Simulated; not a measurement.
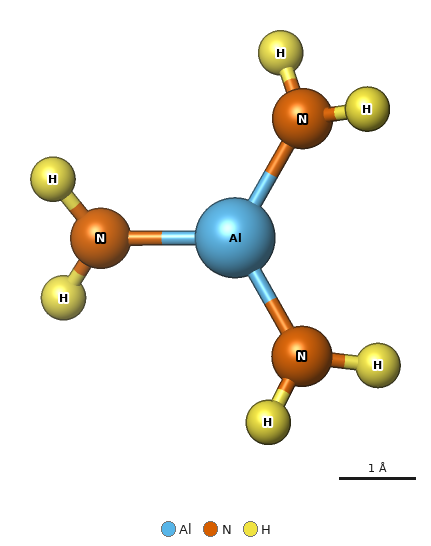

Fig. 1: The starting structure (ball-and-stick view, seen at a tilt). Sticks mark near contacts. Bond lengths as drawn: Al–N 1.81 Å and H–N 1.02 Å.

## Run report: AlN3H6, molecular dynamics (part 1 of 4)

System: AlN3H6.
Method: RKS BLYP/6-31G.

It belongs to a series of runs on one base structure; here: dynamics from the start.

**The input**
```yaml
crystal:
  periodic: [false, false, false]
  atoms:
    - { symbol: Al, position_ang: [0.000976, 0.000802, -0.000581] }
    - { symbol: "N", position_ang: [-0.00483, 0.046057, 1.809659] }
    - { symbol: H, position_ang: [-0.802512, 0.338649, 2.372423] }
    - { symbol: H, position_ang: [0.787931, -0.21822, 2.392978] }
    - { symbol: "N", position_ang: [1.564434, 0.124909, -0.905525] }
    - { symbol: H, position_ang: [1.708871, -0.22781, -1.85071] }
    - { symbol: H, position_ang: [2.409807, 0.555817, -0.533646] }
    - { symbol: "N", position_ang: [-1.558757, -0.170012, -0.904551] }
    - { symbol: H, position_ang: [-2.400694, -0.594004, -0.517039] }
    - { symbol: H, position_ang: [-1.705226, 0.143812, -1.863008] }
basis:
  gaussian: { orbitals: "6-31G" }
hamiltonian:
  xc: blyp
md:
  timestep: 0.5
  n_steps: 500
  ensemble: nvt_langevin
  temperature: 300.0
  initial_velocities: maxwell_boltzmann
  seed: 741413
  friction: 0.02
```

Command:
```bash
dft run input.yaml --threads 1 --pin off --max-ram 2048MiB --backend cpu --events-out ev --progress --plain --runs-dir out
```

**Log**
```
Engine: dft, aarch64-unknown-linux-gnu
Functional definition: BLYP
  parameter beta = 0.0042
  parameter a = 0.04918
  parameter b = 0.132
  parameter c = 0.2533
  parameter d = 0.349
  exchange = b88_x(beta = beta)
  correlation = lyp_c(a = a, b = b, c = c, d = d)
779 factors; integrals over basis functions are off by at most 1.7e-4 eV
mean field evaluation 1: about -11137.4804 eV, gradient 1.1e2 eV
mean field evaluation 2: about -11060.4907 eV, gradient 1.9e2 eV
mean field evaluation 4: about -11163.7926 eV, gradient 6.9e-1 eV
mean field evaluation 8: about -11163.7816 eV, gradient 3.7e-2 eV
mean field -11163.78158336 eV, -410.2614061057 hartree, gradient 3.8e-5 eV, S^2 0.000000; 0 other end points of the search recorded, 0 dependent functions left out
the calculation of the forces begins
reference -11163.78191645 eV, -410.2614183463 hartree; 20, 20 occupied and 32, 32 virtual orbitals, 779 factors
md step     0: t =     0.00 fs  T =   270.0 K  F+E_penalty+E_count = -11163.78158336 eV  E_kin = 0.349002 eV  (22 SCF iters)
these checks for a lower state are left out or cut short: starts, cluster_reference, orbital_swaps, neighbouring_geometries, increment
779 factors; integrals over basis functions are off by at most 1.7e-4 eV
mean field evaluation 16: about -11163.7827 eV, gradient 2.7e-3 eV
mean field -11163.76984888 eV, -410.2609748713 hartree, gradient 5.2e-5 eV, S^2 0.000000; 0 other end points of the search recorded, 0 dependent functions left out
the calculation of the forces begins
reference -11163.77018209 eV, -410.2609871165 hartree; 20, 20 occupied and 32, 32 virtual orbitals, 779 factors
md step     1: t =     0.50 fs  T =   253.7 K  F+E_penalty+E_count = -11163.76984888 eV  E_kin = 0.327966 eV  (23 SCF iters)
[... from here on the SCF iterations and repeated set-up lines of each step are left out, up to the last step ...]
md step     2: t =     1.00 fs  T =   232.2 K  F+E_penalty+E_count = -11163.74258920 eV  E_kin = 0.300173 eV  (23 SCF iters)
md step     3: t =     1.50 fs  T =   197.3 K  F+E_penalty+E_count = -11163.71365421 eV  E_kin = 0.255058 eV  (24 SCF iters)
md step     4: t =     2.00 fs  T =   189.9 K  F+E_penalty+E_count = -11163.69451823 eV  E_kin = 0.245496 eV  (24 SCF iters)
md step     5: t =     2.50 fs  T =   193.8 K  F+E_penalty+E_count = -11163.68944954 eV  E_kin = 0.250566 eV  (23 SCF iters)
md step     6: t =     3.00 fs  T =   238.9 K  F+E_penalty+E_count = -11163.69613643 eV  E_kin = 0.308813 eV  (23 SCF iters)
md step     7: t =     3.50 fs  T =   243.9 K  F+E_penalty+E_count = -11163.70751056 eV  E_kin = 0.315206 eV  (23 SCF iters)
md step     8: t =     4.00 fs  T =   246.3 K  F+E_penalty+E_count = -11163.71401561 eV  E_kin = 0.318423 eV  (24 SCF iters)
md step     9: t =     4.50 fs  T =   236.8 K  F+E_penalty+E_count = -11163.70850320 eV  E_kin = 0.306108 eV  (22 SCF iters)
md step    10: t =     5.00 fs  T =   232.0 K  F+E_penalty+E_count = -11163.68808092 eV  E_kin = 0.299854 eV  (23 SCF iters)
md step    11: t =     5.50 fs  T =   211.7 K  F+E_penalty+E_count = -11163.65616925 eV  E_kin = 0.273628 eV  (24 SCF iters)
md step    12: t =     6.00 fs  T =   191.7 K  F+E_penalty+E_count = -11163.61952342 eV  E_kin = 0.247828 eV  (23 SCF iters)
md step    13: t =     6.50 fs  T =   174.8 K  F+E_penalty+E_count = -11163.58991319 eV  E_kin = 0.225930 eV  (23 SCF iters)
md step    14: t =     7.00 fs  T =   156.5 K  F+E_penalty+E_count = -11163.57945884 eV  E_kin = 0.202340 eV  (22 SCF iters)
md step    15: t =     7.50 fs  T =   146.8 K  F+E_penalty+E_count = -11163.58687090 eV  E_kin = 0.189692 eV  (24 SCF iters)
md step    16: t =     8.00 fs  T =   148.5 K  F+E_penalty+E_count = -11163.60384523 eV  E_kin = 0.191971 eV  (24 SCF iters)
md step    17: t =     8.50 fs  T =   172.0 K  F+E_penalty+E_count = -11163.62354675 eV  E_kin = 0.222380 eV  (24 SCF iters)
md step    18: t =     9.00 fs  T =   193.4 K  F+E_penalty+E_count = -11163.63520296 eV  E_kin = 0.249985 eV  (25 SCF iters)
md step    19: t =     9.50 fs  T =   191.5 K  F+E_penalty+E_count = -11163.62947007 eV  E_kin = 0.247533 eV  (24 SCF iters)
md step    20: t =    10.00 fs  T =   183.2 K  F+E_penalty+E_count = -11163.60432370 eV  E_kin = 0.236859 eV  (24 SCF iters)
md step    21: t =    10.50 fs  T =   146.6 K  F+E_penalty+E_count = -11163.56703079 eV  E_kin = 0.189454 eV  (24 SCF iters)
md step    22: t =    11.00 fs  T =   111.3 K  F+E_penalty+E_count = -11163.53508506 eV  E_kin = 0.143887 eV  (23 SCF iters)
md step    23: t =    11.50 fs  T =   104.9 K  F+E_penalty+E_count = -11163.51807318 eV  E_kin = 0.135563 eV  (24 SCF iters)
md step    24: t =    12.00 fs  T =   103.1 K  F+E_penalty+E_count = -11163.51777628 eV  E_kin = 0.133246 eV  (24 SCF iters)
md step    25: t =    12.50 fs  T =   123.8 K  F+E_penalty+E_count = -11163.53347637 eV  E_kin = 0.159976 eV  (25 SCF iters)
md step    26: t =    13.00 fs  T =   132.5 K  F+E_penalty+E_count = -11163.55752559 eV  E_kin = 0.171213 eV  (24 SCF iters)
md step    27: t =    13.50 fs  T =   174.6 K  F+E_penalty+E_count = -11163.58195792 eV  E_kin = 0.225627 eV  (24 SCF iters)
md step    28: t =    14.00 fs  T =   199.2 K  F+E_penalty+E_count = -11163.59618497 eV  E_kin = 0.257462 eV  (24 SCF iters)
md step    29: t =    14.50 fs  T =   198.7 K  F+E_penalty+E_count = -11163.58698307 eV  E_kin = 0.256885 eV  (24 SCF iters)
md step    30: t =    15.00 fs  T =   165.7 K  F+E_penalty+E_count = -11163.55434484 eV  E_kin = 0.214170 eV  (24 SCF iters)
md step    31: t =    15.50 fs  T =   141.0 K  F+E_penalty+E_count = -11163.51697037 eV  E_kin = 0.182284 eV  (23 SCF iters)
md step    32: t =    16.00 fs  T =   132.8 K  F+E_penalty+E_count = -11163.49678411 eV  E_kin = 0.171692 eV  (24 SCF iters)
md step    33: t =    16.50 fs  T =   135.4 K  F+E_penalty+E_count = -11163.50378845 eV  E_kin = 0.174976 eV  (24 SCF iters)
md step    34: t =    17.00 fs  T =   163.9 K  F+E_penalty+E_count = -11163.52999492 eV  E_kin = 0.211853 eV  (24 SCF iters)
md step    35: t =    17.50 fs  T =   188.3 K  F+E_penalty+E_count = -11163.56113656 eV  E_kin = 0.243376 eV  (24 SCF iters)
md step    36: t =    18.00 fs  T =   181.8 K  F+E_penalty+E_count = -11163.58221190 eV  E_kin = 0.234990 eV  (24 SCF iters)
md step    37: t =    18.50 fs  T =   198.7 K  F+E_penalty+E_count = -11163.58802271 eV  E_kin = 0.256890 eV  (23 SCF iters)
md step    38: t =    19.00 fs  T =   200.5 K  F+E_penalty+E_count = -11163.57974646 eV  E_kin = 0.259163 eV  (24 SCF iters)
md step    39: t =    19.50 fs  T =   176.0 K  F+E_penalty+E_count = -11163.56212114 eV  E_kin = 0.227449 eV  (25 SCF iters)
md step    40: t =    20.00 fs  T =   148.8 K  F+E_penalty+E_count = -11163.54385513 eV  E_kin = 0.192394 eV  (23 SCF iters)
md step    41: t =    20.50 fs  T =   127.1 K  F+E_penalty+E_count = -11163.53170505 eV  E_kin = 0.164244 eV  (24 SCF iters)
md step    42: t =    21.00 fs  T =   128.5 K  F+E_penalty+E_count = -11163.52411149 eV  E_kin = 0.166144 eV  (24 SCF iters)
md step    43: t =    21.50 fs  T =   137.4 K  F+E_penalty+E_count = -11163.52118430 eV  E_kin = 0.177550 eV  (25 SCF iters)
md step    44: t =    22.00 fs  T =   145.4 K  F+E_penalty+E_count = -11163.52444174 eV  E_kin = 0.187898 eV  (25 SCF iters)
md step    45: t =    22.50 fs  T =   159.8 K  F+E_penalty+E_count = -11163.53324375 eV  E_kin = 0.206550 eV  (24 SCF iters)
md step    46: t =    23.00 fs  T =   159.7 K  F+E_penalty+E_count = -11163.54384394 eV  E_kin = 0.206493 eV  (24 SCF iters)
md step    47: t =    23.50 fs  T =   163.5 K  F+E_penalty+E_count = -11163.55071288 eV  E_kin = 0.211310 eV  (24 SCF iters)
md step    48: t =    24.00 fs  T =   167.7 K  F+E_penalty+E_count = -11163.55119086 eV  E_kin = 0.216829 eV  (24 SCF iters)
md step    49: t =    24.50 fs  T =   159.5 K  F+E_penalty+E_count = -11163.54412562 eV  E_kin = 0.206188 eV  (24 SCF iters)
md step    50: t =    25.00 fs  T =   155.1 K  F+E_penalty+E_count = -11163.53175062 eV  E_kin = 0.200535 eV  (24 SCF iters)
md step    51: t =    25.50 fs  T =   149.5 K  F+E_penalty+E_count = -11163.51853997 eV  E_kin = 0.193215 eV  (24 SCF iters)
md step    52: t =    26.00 fs  T =   151.0 K  F+E_penalty+E_count = -11163.51009154 eV  E_kin = 0.195205 eV  (24 SCF iters)
md step    53: t =    26.50 fs  T =   156.1 K  F+E_penalty+E_count = -11163.50487982 eV  E_kin = 0.201713 eV  (24 SCF iters)
md step    54: t =    27.00 fs  T =   154.1 K  F+E_penalty+E_count = -11163.50380483 eV  E_kin = 0.199204 eV  (24 SCF iters)
md step    55: t =    27.50 fs  T =   152.0 K  F+E_penalty+E_count = -11163.50619941 eV  E_kin = 0.196536 eV  (23 SCF iters)
md step    56: t =    28.00 fs  T =   167.9 K  F+E_penalty+E_count = -11163.51294290 eV  E_kin = 0.216992 eV  (23 SCF iters)
md step    57: t =    28.50 fs  T =   141.7 K  F+E_penalty+E_count = -11163.52072407 eV  E_kin = 0.183161 eV  (24 SCF iters)
md step    58: t =    29.00 fs  T =   161.3 K  F+E_penalty+E_count = -11163.52980626 eV  E_kin = 0.208503 eV  (24 SCF iters)
md step    59: t =    29.50 fs  T =   177.8 K  F+E_penalty+E_count = -11163.53739419 eV  E_kin = 0.229843 eV  (23 SCF iters)
md step    60: t =    30.00 fs  T =   193.5 K  F+E_penalty+E_count = -11163.54148426 eV  E_kin = 0.250120 eV  (25 SCF iters)
md step    61: t =    30.50 fs  T =   196.8 K  F+E_penalty+E_count = -11163.54182690 eV  E_kin = 0.254442 eV  (23 SCF iters)
md step    62: t =    31.00 fs  T =   186.1 K  F+E_penalty+E_count = -11163.53648620 eV  E_kin = 0.240528 eV  (24 SCF iters)
md step    63: t =    31.50 fs  T =   197.7 K  F+E_penalty+E_count = -11163.52610834 eV  E_kin = 0.255582 eV  (24 SCF iters)
md step    64: t =    32.00 fs  T =   200.5 K  F+E_penalty+E_count = -11163.51270331 eV  E_kin = 0.259182 eV  (24 SCF iters)
md step    65: t =    32.50 fs  T =   200.2 K  F+E_penalty+E_count = -11163.50296113 eV  E_kin = 0.258819 eV  (23 SCF iters)
md step    66: t =    33.00 fs  T =   180.3 K  F+E_penalty+E_count = -11163.50220243 eV  E_kin = 0.233061 eV  (24 SCF iters)
md step    67: t =    33.50 fs  T =   207.8 K  F+E_penalty+E_count = -11163.51544691 eV  E_kin = 0.268553 eV  (24 SCF iters)
md step    68: t =    34.00 fs  T =   239.6 K  F+E_penalty+E_count = -11163.53800291 eV  E_kin = 0.309767 eV  (24 SCF iters)
md step    69: t =    34.50 fs  T =   267.9 K  F+E_penalty+E_count = -11163.55601182 eV  E_kin = 0.346259 eV  (24 SCF iters)
md step    70: t =    35.00 fs  T =   265.3 K  F+E_penalty+E_count = -11163.55927178 eV  E_kin = 0.342940 eV  (23 SCF iters)
md step    71: t =    35.50 fs  T =   265.7 K  F+E_penalty+E_count = -11163.54953901 eV  E_kin = 0.343420 eV  (24 SCF iters)
md step    72: t =    36.00 fs  T =   233.3 K  F+E_penalty+E_count = -11163.53003525 eV  E_kin = 0.301567 eV  (23 SCF iters)
md step    73: t =    36.50 fs  T =   209.5 K  F+E_penalty+E_count = -11163.50869057 eV  E_kin = 0.270766 eV  (23 SCF iters)
md step    74: t =    37.00 fs  T =   208.1 K  F+E_penalty+E_count = -11163.50091724 eV  E_kin = 0.268972 eV  (24 SCF iters)
md step    75: t =    37.50 fs  T =   201.6 K  F+E_penalty+E_count = -11163.51326705 eV  E_kin = 0.260563 eV  (23 SCF iters)
md step    76: t =    38.00 fs  T =   228.5 K  F+E_penalty+E_count = -11163.53830719 eV  E_kin = 0.295303 eV  (23 SCF iters)
md step    77: t =    38.50 fs  T =   249.3 K  F+E_penalty+E_count = -11163.56314808 eV  E_kin = 0.322264 eV  (24 SCF iters)
md step    78: t =    39.00 fs  T =   239.6 K  F+E_penalty+E_count = -11163.57466082 eV  E_kin = 0.309644 eV  (24 SCF iters)
md step    79: t =    39.50 fs  T =   239.8 K  F+E_penalty+E_count = -11163.56705466 eV  E_kin = 0.310018 eV  (23 SCF iters)
md step    80: t =    40.00 fs  T =   209.0 K  F+E_penalty+E_count = -11163.54711362 eV  E_kin = 0.270091 eV  (24 SCF iters)
md step    81: t =    40.50 fs  T =   187.2 K  F+E_penalty+E_count = -11163.52590701 eV  E_kin = 0.241973 eV  (24 SCF iters)
md step    82: t =    41.00 fs  T =   178.7 K  F+E_penalty+E_count = -11163.51021347 eV  E_kin = 0.231043 eV  (25 SCF iters)
md step    83: t =    41.50 fs  T =   180.0 K  F+E_penalty+E_count = -11163.50580355 eV  E_kin = 0.232715 eV  (25 SCF iters)
md step    84: t =    42.00 fs  T =   202.1 K  F+E_penalty+E_count = -11163.51544032 eV  E_kin = 0.261293 eV  (24 SCF iters)
md step    85: t =    42.50 fs  T =   232.0 K  F+E_penalty+E_count = -11163.53790412 eV  E_kin = 0.299939 eV  (24 SCF iters)
md step    86: t =    43.00 fs  T =   292.1 K  F+E_penalty+E_count = -11163.56140161 eV  E_kin = 0.377538 eV  (24 SCF iters)
md step    87: t =    43.50 fs  T =   289.3 K  F+E_penalty+E_count = -11163.57298048 eV  E_kin = 0.374008 eV  (24 SCF iters)
md step    88: t =    44.00 fs  T =   299.0 K  F+E_penalty+E_count = -11163.56861942 eV  E_kin = 0.386453 eV  (24 SCF iters)
md step    89: t =    44.50 fs  T =   281.1 K  F+E_penalty+E_count = -11163.54748764 eV  E_kin = 0.363293 eV  (23 SCF iters)
md step    90: t =    45.00 fs  T =   253.4 K  F+E_penalty+E_count = -11163.51386771 eV  E_kin = 0.327579 eV  (22 SCF iters)
md step    91: t =    45.50 fs  T =   242.9 K  F+E_penalty+E_count = -11163.48414717 eV  E_kin = 0.313956 eV  (23 SCF iters)
md step    92: t =    46.00 fs  T =   242.8 K  F+E_penalty+E_count = -11163.47629372 eV  E_kin = 0.313806 eV  (22 SCF iters)
md step    93: t =    46.50 fs  T =   265.1 K  F+E_penalty+E_count = -11163.49089655 eV  E_kin = 0.342665 eV  (22 SCF iters)
md step    94: t =    47.00 fs  T =   305.1 K  F+E_penalty+E_count = -11163.51401774 eV  E_kin = 0.394330 eV  (22 SCF iters)
md step    95: t =    47.50 fs  T =   301.9 K  F+E_penalty+E_count = -11163.53458411 eV  E_kin = 0.390200 eV  (23 SCF iters)
md step    96: t =    48.00 fs  T =   340.0 K  F+E_penalty+E_count = -11163.54629084 eV  E_kin = 0.439463 eV  (23 SCF iters)
md step    97: t =    48.50 fs  T =   318.9 K  F+E_penalty+E_count = -11163.54483955 eV  E_kin = 0.412266 eV  (22 SCF iters)
md step    98: t =    49.00 fs  T =   285.6 K  F+E_penalty+E_count = -11163.53117834 eV  E_kin = 0.369199 eV  (24 SCF iters)
md step    99: t =    49.50 fs  T =   273.8 K  F+E_penalty+E_count = -11163.51493990 eV  E_kin = 0.353933 eV  (24 SCF iters)
md step   100: t =    50.00 fs  T =   302.7 K  F+E_penalty+E_count = -11163.50463925 eV  E_kin = 0.391310 eV  (23 SCF iters)
md step   101: t =    50.50 fs  T =   283.2 K  F+E_penalty+E_count = -11163.50078292 eV  E_kin = 0.366001 eV  (22 SCF iters)
md step   102: t =    51.00 fs  T =   304.7 K  F+E_penalty+E_count = -11163.50802744 eV  E_kin = 0.393797 eV  (23 SCF iters)
md step   103: t =    51.50 fs  T =   323.3 K  F+E_penalty+E_count = -11163.52373049 eV  E_kin = 0.417953 eV  (23 SCF iters)
md step   104: t =    52.00 fs  T =   332.7 K  F+E_penalty+E_count = -11163.54314342 eV  E_kin = 0.430086 eV  (24 SCF iters)
md step   105: t =    52.50 fs  T =   350.2 K  F+E_penalty+E_count = -11163.56277199 eV  E_kin = 0.452657 eV  (22 SCF iters)
md step   106: t =    53.00 fs  T =   371.4 K  F+E_penalty+E_count = -11163.57832630 eV  E_kin = 0.480090 eV  (24 SCF iters)
md step   107: t =    53.50 fs  T =   391.4 K  F+E_penalty+E_count = -11163.58907968 eV  E_kin = 0.505889 eV  (23 SCF iters)
md step   108: t =    54.00 fs  T =   426.0 K  F+E_penalty+E_count = -11163.59576592 eV  E_kin = 0.550656 eV  (23 SCF iters)
md step   109: t =    54.50 fs  T =   386.8 K  F+E_penalty+E_count = -11163.59418072 eV  E_kin = 0.499974 eV  (22 SCF iters)
md step   110: t =    55.00 fs  T =   362.5 K  F+E_penalty+E_count = -11163.58775849 eV  E_kin = 0.468549 eV  (23 SCF iters)
md step   111: t =    55.50 fs  T =   367.3 K  F+E_penalty+E_count = -11163.57946157 eV  E_kin = 0.474825 eV  (24 SCF iters)
md step   112: t =    56.00 fs  T =   363.3 K  F+E_penalty+E_count = -11163.57038755 eV  E_kin = 0.469615 eV  (24 SCF iters)
md step   113: t =    56.50 fs  T =   345.9 K  F+E_penalty+E_count = -11163.56536882 eV  E_kin = 0.447120 eV  (24 SCF iters)
md step   114: t =    57.00 fs  T =   344.1 K  F+E_penalty+E_count = -11163.56449379 eV  E_kin = 0.444769 eV  (23 SCF iters)
md step   115: t =    57.50 fs  T =   337.3 K  F+E_penalty+E_count = -11163.56511396 eV  E_kin = 0.435969 eV  (24 SCF iters)
md step   116: t =    58.00 fs  T =   348.2 K  F+E_penalty+E_count = -11163.56425494 eV  E_kin = 0.450035 eV  (24 SCF iters)
md step   117: t =    58.50 fs  T =   346.1 K  F+E_penalty+E_count = -11163.56237058 eV  E_kin = 0.447332 eV  (23 SCF iters)
md step   118: t =    59.00 fs  T =   338.0 K  F+E_penalty+E_count = -11163.55799755 eV  E_kin = 0.436867 eV  (23 SCF iters)
md step   119: t =    59.50 fs  T =   306.4 K  F+E_penalty+E_count = -11163.54747984 eV  E_kin = 0.396013 eV  (24 SCF iters)
md step   120: t =    60.00 fs  T =   274.0 K  F+E_penalty+E_count = -11163.53750103 eV  E_kin = 0.354113 eV  (24 SCF iters)
md step   121: t =    60.50 fs  T =   278.5 K  F+E_penalty+E_count = -11163.53287582 eV  E_kin = 0.359952 eV  (24 SCF iters)
md step   122: t =    61.00 fs  T =   294.0 K  F+E_penalty+E_count = -11163.53283790 eV  E_kin = 0.380084 eV  (24 SCF iters)
md step   123: t =    61.50 fs  T =   283.9 K  F+E_penalty+E_count = -11163.53943311 eV  E_kin = 0.366947 eV  (24 SCF iters)
md step   124: t =    62.00 fs  T =   299.6 K  F+E_penalty+E_count = -11163.55099327 eV  E_kin = 0.387255 eV  (24 SCF iters)
md step   125: t =    62.50 fs  T =   306.0 K  F+E_penalty+E_count = -11163.56206339 eV  E_kin = 0.395533 eV  (26 SCF iters)
md step   126: t =    63.00 fs  T =   309.4 K  F+E_penalty+E_count = -11163.56935056 eV  E_kin = 0.399926 eV  (24 SCF iters)
md step   127: t =    63.50 fs  T =   315.9 K  F+E_penalty+E_count = -11163.57259410 eV  E_kin = 0.408340 eV  (25 SCF iters)
md step   128: t =    64.00 fs  T =   299.9 K  F+E_penalty+E_count = -11163.57098172 eV  E_kin = 0.387654 eV  (24 SCF iters)
md step   129: t =    64.50 fs  T =   322.5 K  F+E_penalty+E_count = -11163.56310724 eV  E_kin = 0.416824 eV  (24 SCF iters)
md step   130: t =    65.00 fs  T =   297.9 K  F+E_penalty+E_count = -11163.54569421 eV  E_kin = 0.385010 eV  (24 SCF iters)
md step   131: t =    65.50 fs  T =   266.4 K  F+E_penalty+E_count = -11163.51974826 eV  E_kin = 0.344369 eV  (25 SCF iters)
md step   132: t =    66.00 fs  T =   263.7 K  F+E_penalty+E_count = -11163.49132277 eV  E_kin = 0.340869 eV  (25 SCF iters)
md step   133: t =    66.50 fs  T =   245.7 K  F+E_penalty+E_count = -11163.46668041 eV  E_kin = 0.317596 eV  (25 SCF iters)
md step   134: t =    67.00 fs  T =   222.8 K  F+E_penalty+E_count = -11163.44986475 eV  E_kin = 0.287999 eV  (24 SCF iters)
md step   135: t =    67.50 fs  T =   221.3 K  F+E_penalty+E_count = -11163.44219795 eV  E_kin = 0.286054 eV  (24 SCF iters)
md step   136: t =    68.00 fs  T =   214.0 K  F+E_penalty+E_count = -11163.44487203 eV  E_kin = 0.276636 eV  (25 SCF iters)
md step   137: t =    68.50 fs  T =   210.5 K  F+E_penalty+E_count = -11163.45510441 eV  E_kin = 0.272052 eV  (25 SCF iters)
md step   138: t =    69.00 fs  T =   201.3 K  F+E_penalty+E_count = -11163.46505317 eV  E_kin = 0.260193 eV  (24 SCF iters)
md step   139: t =    69.50 fs  T =   215.2 K  F+E_penalty+E_count = -11163.47208092 eV  E_kin = 0.278179 eV  (25 SCF iters)
md step   140: t =    70.00 fs  T =   230.2 K  F+E_penalty+E_count = -11163.47489405 eV  E_kin = 0.297496 eV  (25 SCF iters)
md step   141: t =    70.50 fs  T =   245.4 K  F+E_penalty+E_count = -11163.47318609 eV  E_kin = 0.317165 eV  (25 SCF iters)
md step   142: t =    71.00 fs  T =   224.1 K  F+E_penalty+E_count = -11163.47003222 eV  E_kin = 0.289619 eV  (24 SCF iters)
md step   143: t =    71.50 fs  T =   233.5 K  F+E_penalty+E_count = -11163.46936156 eV  E_kin = 0.301852 eV  (25 SCF iters)
md step   144: t =    72.00 fs  T =   226.1 K  F+E_penalty+E_count = -11163.47257061 eV  E_kin = 0.292235 eV  (23 SCF iters)
md step   145: t =    72.50 fs  T =   218.7 K  F+E_penalty+E_count = -11163.48300383 eV  E_kin = 0.282705 eV  (24 SCF iters)
md step   146: t =    73.00 fs  T =   231.4 K  F+E_penalty+E_count = -11163.49742504 eV  E_kin = 0.299045 eV  (24 SCF iters)
md step   147: t =    73.50 fs  T =   225.4 K  F+E_penalty+E_count = -11163.51206722 eV  E_kin = 0.291378 eV  (24 SCF iters)
md step   148: t =    74.00 fs  T =   262.9 K  F+E_penalty+E_count = -11163.52439996 eV  E_kin = 0.339769 eV  (24 SCF iters)
md step   149: t =    74.50 fs  T =   284.7 K  F+E_penalty+E_count = -11163.53111936 eV  E_kin = 0.367984 eV  (25 SCF iters)
md step   150: t =    75.00 fs  T =   282.4 K  F+E_penalty+E_count = -11163.53138156 eV  E_kin = 0.364968 eV  (24 SCF iters)
```

The BLYP/6-31G dynamics run behind this (10 atoms in its input) took 19 min on one thread of Arm Neoverse V1, with a peak memory of 0.1 GiB. The host was shared with other jobs. The program was a development build.
